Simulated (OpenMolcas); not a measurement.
## Run report: SnH$_{2}$ClO$_{2}$, excited-state calculation

SnH$_{2}$ClO$_{2}$, multiplicity 2, SMILES [OH][Sn]([OH])[Cl], computed with CASPT2/ANO-RCC-VDZ, DKH2 (OpenMolcas 26.06).

The run did not end well. The geometry comes from this level: PBE0-D4/def2-TZVP.

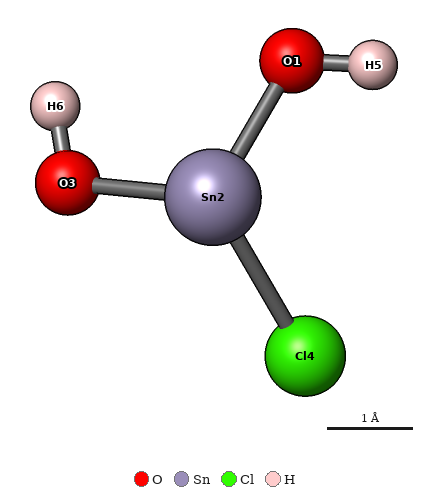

Figure 1. The input geometry (ball-and-stick view, seen on its broad side; atoms are numbered from 1 in the order of the input). Sticks mark near contacts.

### Input file
```
* ClH2O2Sn CASPT2

&GATEWAY
 XBAS
 O.ANO-RCC-VDZ
 Sn.ANO-RCC-VDZ
 Cl.ANO-RCC-VDZ
 H.ANO-RCC-VDZ
 End of Basis
 ZMAT
 O1
 Sn2 1 1.968863
 O3 2 1.960484 1 101.94816
 Cl4 2 2.349444 3 108.00071 1 -114.81957
 H5 1 0.96187 2 114.27193 3 -158.51774
 H6 3 0.96398 2 110.7395 1 -18.94985
 End of ZMAT
 RICD

&SEWARD
 Relativistic
 R02E00

&RASSCF
 FileOrb
 $CurrDir/step2.RasOrb
 Spin
 2
 Nactel
 5 0 0
 Inactive
 40
 Ras2
 5
 CIRoot
 3 3 1
 OrbListing
 Nothing

&CASPT2
 Multistate
 all
```

Hardware: 1 thread of Intel Xeon (Granite Rapids), 64 GiB of memory available, shared host.

Launched with:
```bash
export MOLCAS_MEM=2
pymolcas step16.inp > step16.log
```

### Output
```
--- Start Module: gateway ---

                                              &GATEWAY

                       available to each process: 2.0 MB of memory, 1 thread

---------------------------------------------------------------------------------------------
  Nr.	 Label		Type		Offset		Length	   Atime	  Address
---------------------------------------------------------------------------------------------
  1	FILETABL    	CHAR	-36170787713624	       26929           5	[0x555567b660b0]
  2	DBSC        	CHAR	    -297833208	     1456001          58	[0x763b00e9c010]
---------------------------------------------------------------------------------------------
Maximal available memory for Molcas = 517070
 ?mma_allo_?D: error: out-of-memory
 label: Shells
  available (kB):          517
  required  (kB):          792

--- Stop Module: gateway /rc=-6 ---

.########################.
.# Non-zero return code #.
.########################.

    Timing: Wall=0.04 User=0.02 System=0.01
```

### Outcome

- outcome: ended with an error
- peak memory: 0.084 GiB

### What went wrong

Some settings of this run were drawn to be unusual or wrong (mem set to 2 (from default)). The run ended with an error.

The OpenMolcas run behind this (6 atoms in its input) lasted 0.24 s of wall time on one thread of Intel Xeon 6975P-C (Granite Rapids). The machine was shared with other jobs.
